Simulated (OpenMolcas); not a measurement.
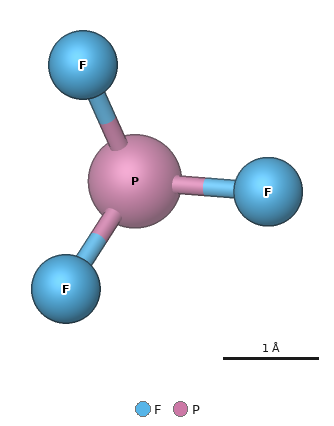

Fig. 1: The structure as given in the input (ball-and-stick view, seen on its broad side). Bond lengths as drawn: F–P 1.57 Å.

# Run report: PF$_{3}$, single-point calculation (part 1 of 2)

System: PF$_{3}$, multiplicity 3.
Method: CCSD(T)/STO-3G, ROHF (OpenMolcas 26.06).

The run did not end well. The geometry is that of the parent species in another charge or spin state. The geometry comes from this level: PBE0-D4/def2-TZVP.

Input:
```
* F3P CCSD(T)
&GATEWAY
BasLib=$CurrDir
Coord
4
bohr
F      1.57678748    -1.25326637     1.65256550
P     -0.56219352     0.59450784     0.74133956
F     -2.00670017    -1.31619425    -1.01459396
F      0.99210622     1.97514175    -1.37950007
Basis=STO-3G
Group=NoSym
&SEWARD
&SCF
UHF
Spin=3
Thresholds=1e-10 1e-07 1e-07 1e-05
PrOrbitals=1 1
&RASSCF
FileOrb=$Project.UnaOrb
Spin=3
Nactel=2 0 0
Inactive=20
Ras2=2
OutOrbitals=Canonical
OrbListing=Nothing
&MOTRA
JobIph
Frozen=8
&CCSDT
CCT
Triples=3
Iterations=80
Accuracy=1e-08
Extrapolation=5 4
```

Run on 1 thread of Arm Neoverse V1, 24 GiB of memory available, shared host.

Launch command:
```bash
export MOLCAS_MEM=1860
pymolcas run.input > run.log
```

What the program printed:
```
--- Start Module: gateway ---

                                              &GATEWAY

                       available to each process: 1.9 GB of memory, 1 thread

 Basis Set     1 Label: F.STO-3G
 Basis set is read from library:.
 basistype.tbl is not found

 Basis Set     2 Label: P.STO-3G
 Basis set is read from library:.
 basistype.tbl is not found

 Basis Set     3 Label: F.STO-3G
 Basis set is read from library:.
 basistype.tbl is not found

++    Symmetry information:
      ---------------------

                    Character Table for C1

                             E
                    a        1  x, y, xy, Rz, z, xz, Ry, yz, Rx, I
--

++    Basis set information:
      ----------------------

      Basis set label: F.STO-3G.........

      Electronic valence basis set:
      ------------------
      Associated Effective Charge   9.000000 au
      Associated Actual Charge      9.000000 au
      Nuclear Model: Point charge

      Shell  nPrim  nBasis  Cartesian Spherical Contaminant
         s       6       2        X
         p       3       1        X

      Basis set label: P.STO-3G.........

      Electronic valence basis set:
      ------------------
      Associated Effective Charge  15.000000 au
      Associated Actual Charge     15.000000 au
      Nuclear Model: Point charge

      Shell  nPrim  nBasis  Cartesian Spherical Contaminant
         s       9       3        X
         p       6       2        X

      Basis set label: F.STO-3G.........

      Electronic valence basis set:
      ------------------
      Associated Effective Charge   9.000000 au
      Associated Actual Charge      9.000000 au
      Nuclear Model: Point charge

      Shell  nPrim  nBasis  Cartesian Spherical Contaminant
         s       6       2        X
         p       3       1        X
--

++    Molecular structure info:
      -------------------------

                    ************************************************
                    **** Cartesian Coordinates / bohr, angstrom ****
                    ************************************************

     Center  Label                x              y              z                     x              y              z
        1      F1               1.576787      -1.253266       1.652565              0.834400      -0.663200       0.874500
        2      P2              -0.562194       0.594508       0.741340             -0.297500       0.314600       0.392300
        3      F3              -2.006700      -1.316194      -1.014594             -1.061900      -0.696500      -0.536900
        4      F4               0.992106       1.975142      -1.379500              0.525000       1.045200      -0.730000

                    ***************************************
                    *    InterNuclear Distances / bohr    *
                    ***************************************

               1 F1            2 P2            3 F3            4 F4
    1 F1       0.000000
    2 P2       2.969822        0.000000
    3 F3       4.467559        2.969964        0.000000
    4 F4       4.467426        2.969841        4.467537        0.000000

                    *******************************************
                    *    InterNuclear Distances / angstrom    *
                    *******************************************

               1 F1            2 P2            3 F3            4 F4
    1 F1       0.000000
    2 P2       1.571562        0.000000
    3 F3       2.364130        1.571637        0.000000
    4 F4       2.364060        1.571572        2.364119        0.000000

                    **************************************
                    *    Valence Bond Angles / degree    *
                    **************************************
                          Atom centers                 Phi
                      1 F1       2 P2       3 F3        97.55
                      1 F1       2 P2       4 F4        97.55
                      3 F3       2 P2       4 F4        97.55
--

            Nuclear Potential Energy            190.76209230 au

--- Stop Module: gateway /rc=_RC_ALL_IS_WELL_ ---

--- Start Module: seward ---

                                              &SEWARD

                       available to each process: 1.9 GB of memory, 1 thread

               SEWARD will generate:
                  Multipole Moment integrals up to order  2
                  Kinetic Energy integrals
                  Nuclear Attraction integrals (point charge)
                  One-Electron Hamiltonian integrals
                  Velocity integrals
                  Orbital angular momentum around ( -0.0765   0.0810   0.1009 )
                  Velocity quadrupole around ( -0.0765   0.0810   0.1009 )
                  Two-Electron Repulsion integrals

                   Integrals are discarded if absolute value <: 1.00E-14
                   Integral cutoff threshold is set to       <: 1.00E-16

            Nuclear Potential Energy            190.76209230 au

      Basis set specifications :
      Symmetry species         a
      Basis functions           24

--- Stop Module: seward /rc=_RC_ALL_IS_WELL_ ---

--- Start Module: scf ---

                                                &SCF

                       available to each process: 1.9 GB of memory, 1 thread

++    Input section:
      --------------

      Header of the integral files:

      Cartesian coordinates in angstrom:
      -----------------------------------------------------
      No.  Label        X            Y            Z
      -----------------------------------------------------
       1   F1         0.83440000  -0.66320000   0.87450000
       2   P2        -0.29750000   0.31460000   0.39230000
       3   F3        -1.06190000  -0.69650000  -0.53690000
       4   F4         0.52500000   1.04520000  -0.73000000
      -----------------------------------------------------
      Nuclear repulsion energy =  190.76209230
--

++    Orbital specifications:
      -----------------------

      Symmetry species               1
                                     a
      Frozen orbitals                0
      Start temperature = 0.500
      End temperature   = 0.010
      Temperature Factor= 0.460
      Deleted orbitals               0
      Total number of orbitals      24
      Number of basis functions     24
--

      Molecular charge                           0.000

++    Optimization specifications:
      ----------------------------

      SCF Algorithm: Conventional USCF
      D(i)-D(i-1) density differences are used
      Number of density matrices in core                 5
      Maximum number of NDDO SCF iterations            400
      Maximum number of HF SCF iterations              400
      Threshold for SCF energy change             1.00E-10
      Threshold for density matrix                1.00E-07
      Threshold for Fock matrix                   1.00E-07
      Threshold for linear dependence             1.00E-09
      Threshold at which DIIS is turned on        1.50E-01
      Maximum depth in the DIIS procedure                5
      Maximum depth in the BFGS Hessian update          30
      Threshold at which QNR/C2DIIS is turned on  7.50E-02
      Threshold for Norm(delta) (QNR/C2DIIS)      1.00E-05
      All orbitals punched on: UHFORB
--

      Input vectors read from INPORB
      Orbital file label: *Guess orbitals

++ Convergence information
                               UHF SCF        iterations: Energy and convergence statistics

Iter     Tot. SCF        One-elec.       Two-elec.     Energy      Max Dij or  Max Fij      DNorm      TNorm      AccCon     Time
         Energy          Energy          Energy        Change      Delta Norm                                                in Sec.
   1  -627.334722800 -1266.212472217   448.115657122   0.00E+00    7.64E-02*   1.32E+00*    1.07E+01   1.10E+02   None         0.
   2  -629.464589326 -1266.096807722   445.870126101  -2.13E+00*   2.01E-01*   1.27E-01*    3.37E+00   1.09E+02   EDIIS        0.
   3  -630.262139870 -1265.307795008   444.283562843  -7.98E-01*   2.85E-02*   2.96E-02*    2.10E+00   1.09E+02   EDIIS        0.
   4  -630.518376954 -1265.440182879   444.159713629  -2.56E-01*   6.63E-02*   3.77E-02*    1.48E+00   1.09E+02   EDIIS        0.
   5  -630.596863935 -1265.495860233   444.136904003  -7.85E-02*   4.89E-02*   1.89E-02*    4.69E-01   1.09E+02   EDIIS        0.
   6  -630.599361675 -1265.487285945   444.125831975  -2.50E-03*   2.21E-02*   1.02E-02*    1.59E-01   1.09E+02   EDIIS        0.
   7  -630.603672319 -1265.489030328   444.123265714  -4.31E-03*   1.39E-02*   6.45E-03*    4.95E-01   1.09E+02   EDIIS        0.
   8  -630.698004104 -1265.488772164   444.028675765  -9.43E-02*   6.52E-02*   1.96E-02*    2.11E+00   1.09E+02   EDIIS        0.
   9  -630.701115025 -1265.479613181   444.016405861  -3.11E-03*   3.21E-02*   1.12E-02*    1.92E-01   1.09E+02   EDIIS        0.

       Fermi aufbau procedure completed!
      nOcc(alpha)=   22
      nOcc(beta) =   20

  10  -630.702214246 -1265.471753034   444.007446492  -1.10E-03*   3.25E-02*   2.48E-02*    1.21E-01   1.09E+02   c2DIIS       0.
  11  -630.703871207 -1265.452636894   443.986673392  -1.66E-03*   3.03E-02*   5.12E-03*    8.59E-02   1.09E+02   QNRc2DIIS    0.
  12  -630.704130819 -1265.451672471   443.985449357  -2.60E-04*   2.04E-01*   4.48E-03*    7.04E-02   1.09E+02   QNRc2DIIS    0.
  13  -630.705060776 -1265.442037048   443.974883977  -9.30E-04*   7.55E-02*   3.56E-03*    4.59E-01   1.09E+02   QNRc2DIIS    0.
  14  -630.705285722 -1265.434132902   443.966754885  -2.25E-04*   1.24E-01*   3.30E-03*    1.70E-01   1.09E+02   QNRc2DIIS    0.
  15  -630.705650901 -1265.413691563   443.945948367  -3.65E-04*   5.53E-02*   3.13E-03*    2.80E-01   1.09E+02   QNRc2DIIS    0.
  16  -630.705769291 -1265.407540765   443.939679179  -1.18E-04*   1.23E-01*   2.76E-03*    1.31E-01   1.09E+02   QNRc2DIIS    0.
  17  -630.706100345 -1265.405571039   443.937378399  -3.31E-04*   1.02E-01*   1.61E-03*    3.01E-01   1.09E+02   QNRc2DIIS    0.
  18  -630.706157652 -1265.398920457   443.930670511  -5.73E-05*   2.74E-02*   9.50E-04*    2.52E-01   1.09E+02   QNRc2DIIS    0.
  19  -630.706178950 -1265.402747450   443.934476204  -2.13E-05*   2.75E-02*   8.32E-04*    5.91E-02   1.09E+02   QNRc2DIIS    0.
  20  -630.706201070 -1265.407713609   443.939420244  -2.21E-05*   1.38E-02*   5.75E-04*    5.80E-02   1.09E+02   QNRc2DIIS    0.
  21  -630.706206484 -1265.408581359   443.940282580  -5.41E-06*   1.36E-02*   4.10E-04*    3.49E-02   1.09E+02   QNRc2DIIS    0.
  22  -630.706212312 -1265.410829790   443.942525182  -5.83E-06*   2.12E-03*   1.38E-04*    2.78E-02   1.09E+02   QNRc2DIIS    0.
  23  -630.706212673 -1265.411016035   443.942711067  -3.61E-07*   1.91E-03*   9.21E-05*    4.23E-03   1.09E+02   QNRc2DIIS    0.
  24  -630.706212882 -1265.411111516   443.942806339  -2.09E-07*   2.22E-04*   2.10E-05*    3.27E-03   1.09E+02   QNRc2DIIS    0.
  25  -630.706212890 -1265.411120028   443.942814843  -7.82E-09*   2.62E-04*   1.42E-05*    3.90E-04   1.09E+02   QNRc2DIIS    0.
  26  -630.706212895 -1265.411127735   443.942822545  -5.65E-09*   5.47E-05*   4.42E-06*    4.44E-04   1.09E+02   QNRc2DIIS    0.
  27  -630.706212896 -1265.411131446   443.942826255  -4.56E-10*   1.31E-05*   3.93E-06*    8.99E-05   1.09E+02   QNRc2DIIS    0.
  28  -630.706212896 -1265.411132781   443.942827590  -1.16E-10*   1.12E-04*   3.64E-06*    2.17E-05   1.09E+02   QNRc2DIIS    0.
  29  -630.706212896 -1265.411141043   443.942835851  -4.64E-10*   1.15E-05*   6.90E-07*    1.81E-04   1.09E+02   QNRc2DIIS    0.
  30  -630.706212897 -1265.411139948   443.942834756  -1.25E-11    9.80E-06    3.35E-07*    1.93E-05   1.09E+02   QNRc2DIIS    0.
  31  -630.706212897 -1265.411138338   443.942833146  -4.32E-12    1.40E-06    1.36E-07*    1.79E-05   1.09E+02   QNRc2DIIS    0.
  32  -630.706212897 -1265.411138213   443.942833021  -9.09E-13    6.53E-07    4.33E-08     2.62E-06   1.09E+02   QNRc2DIIS    0.

       Convergence after  32 Iterations
--

 *****************************************************************************************************************************
 *                                             SCF/KS-DFT Program, Final results                                             *
 *                                                       Final Results                                                       *
 *****************************************************************************************************************************

::    Total SCF energy                               -630.7062128965
      One-electron energy                           -1265.4111382127
      Two-electron energy                             443.9428330211
      Nuclear repulsion energy                        190.7620922951
      Kinetic energy (interpolated)                   625.3970116804
      Virial theorem                                    1.0084893294
      Total spin, S(S+1)                                2.0126330611
      Total spin, S                                     1.0042051260
      Max non-diagonal density matrix element           0.0000002109
      Max non-diagonal Fock matrix element              0.0000000433

      All orbitals with orbital energies smaller than  E(LUMO)+0.5 are printed

++    Molecular orbitals:
      -------------------

      Title: UHF orbitals (alpha)

      Molecular orbitals for symmetry species 1: a

          Orbital            1         2         3         4         5         6         7         8         9        10
          Energy          -79.0329  -25.8889  -25.8688  -25.8686   -7.3524   -5.1903   -5.1784   -5.1722   -1.5611   -1.4986
          Occ. No.          1.0000    1.0000    1.0000    1.0000    1.0000    1.0000    1.0000    1.0000    1.0000    1.0000

          Orbital           11        12        13        14        15        16        17        18        19        20
          Energy           -1.4707   -0.7833   -0.6500   -0.5835   -0.5776   -0.5071   -0.4999   -0.4666   -0.4666   -0.4400
          Occ. No.          1.0000    1.0000    1.0000    1.0000    1.0000    1.0000    1.0000    1.0000    1.0000    1.0000

          Orbital           21        22        23        24
          Energy           -0.3691    0.0034    0.4320    0.5570
          Occ. No.          1.0000    1.0000    0.0000    0.0000

--

      All orbitals with orbital energies smaller than  E(LUMO)+0.5 are printed

++    Molecular orbitals:
      -------------------

      Title: UHF orbitals (beta)

      Molecular orbitals for symmetry species 1: a

          Orbital            1         2         3         4         5         6         7         8         9        10
          Energy          -79.0205  -25.8636  -25.8633  -25.8622   -7.3329   -5.1650   -5.1559   -5.1453   -1.4980   -1.4455
          Occ. No.          1.0000    1.0000    1.0000    1.0000    1.0000    1.0000    1.0000    1.0000    1.0000    1.0000

          Orbital           11        12        13        14        15        16        17        18        19        20
          Energy           -1.4085   -0.6878   -0.5468   -0.5229   -0.4982   -0.4459   -0.4391   -0.4321   -0.4147   -0.3540
          Occ. No.          1.0000    1.0000    1.0000    1.0000    1.0000    1.0000    1.0000    1.0000    1.0000    1.0000

          Orbital           21        22        23
          Energy            0.1276    0.4982    0.5636
          Occ. No.          0.0000    0.0000    0.0000

--

++    Molecular charges:
      ------------------

      Mulliken charges per centre and basis function type
      ---------------------------------------------------

                            F1                      P2                      F3                      F4
                     alpha        beta       alpha        beta       alpha        beta       alpha        beta
      1s           1.9819      1.9791      2.8224      2.6527      1.9948      1.9769      1.9819      1.9791
      2px          0.8363      0.8307      1.8044      1.3777      0.9584      0.9167      0.8991      0.8951
      2pz          0.9525      0.9492      1.5103      1.2484      0.9832      0.6798      0.9064      0.7781
      2py          0.9347      0.8268      1.5397      1.2607      0.9758      0.7155      0.9181      0.9335
      Total        4.7054      4.5858      7.6768      6.5395      4.9123      4.2889      4.7055      4.5858
      Total              9.2913                 14.2163                  9.2011                  9.2913

      Charge           -0.2913                  0.7837                 -0.2011                 -0.2913

      Total electronic charge=   42.000000

      Total            charge=   -0.000000
--

++    Molecular orbitals:
      -------------------

      Title: Natural orbitals

      Molecular orbitals for symmetry species 1: a

          Orbital            1         2         3         4         5         6         7         8         9        10
          Energy          -79.0267  -25.8755  -25.8662  -25.8659   -7.3424   -5.1678   -5.1671   -5.1674   -1.4767   -1.4582
          Occ. No.          2.0000    2.0000    2.0000    2.0000    2.0000    2.0000    2.0000    2.0000    2.0000    2.0000

          Orbital           11        12        13        14        15        16        17        18        19        20
          Energy           -1.4548   -0.7127   -0.5567   -0.5039   -0.5597   -0.4545   -0.4583   -0.4386   -0.4621   -0.5248
          Occ. No.          2.0000    2.0000    2.0000    2.0000    2.0000    2.0000    2.0000    2.0000    1.9975    1.9962

          Orbital           21        22        23        24
          Energy           -0.0963    0.2302    0.5896    0.4640
          Occ. No.          1.0000    1.0000    0.0038    0.0025

--

++    Molecular properties:
      ---------------------

      Charge (e):
                      =   -0.0000
      Dipole Moment (debye):
      Origin of the operator (angstrom)=   -0.0405    0.0428    0.0534
                   X= -1.0694E+00               Y=  7.5300E-01               Z=  1.0080E+00           Total=  1.6513E+00
      Quadrupole Moment (debye*angstrom):
      Origin of the operator (angstrom)=   -0.0405    0.0428    0.0534
                  XX= -2.4418E+01              XY= -1.0115E+00              XZ= -1.0978E+00              YY= -2.3398E+01
                  YZ=  1.3976E+00              ZZ= -2.2827E+01
      In traceless form (debye*angstrom)
                  XX= -1.3054E+00              XY= -1.5172E+00              XZ= -1.6467E+00              YY=  2.2481E-01
                  YZ=  2.0964E+00              ZZ=  1.0806E+00
--

--- Stop Module: scf /rc=_RC_ALL_IS_WELL_ ---
--- Module scf spent 1 second ---

--- Start Module: rasscf ---

                                              &RASSCF
```

Time and hardware: the OpenMolcas run behind this (4 atoms in its input) lasted 3.3 s of wall time on one thread of Arm Neoverse V1. The machine was shared with other jobs.
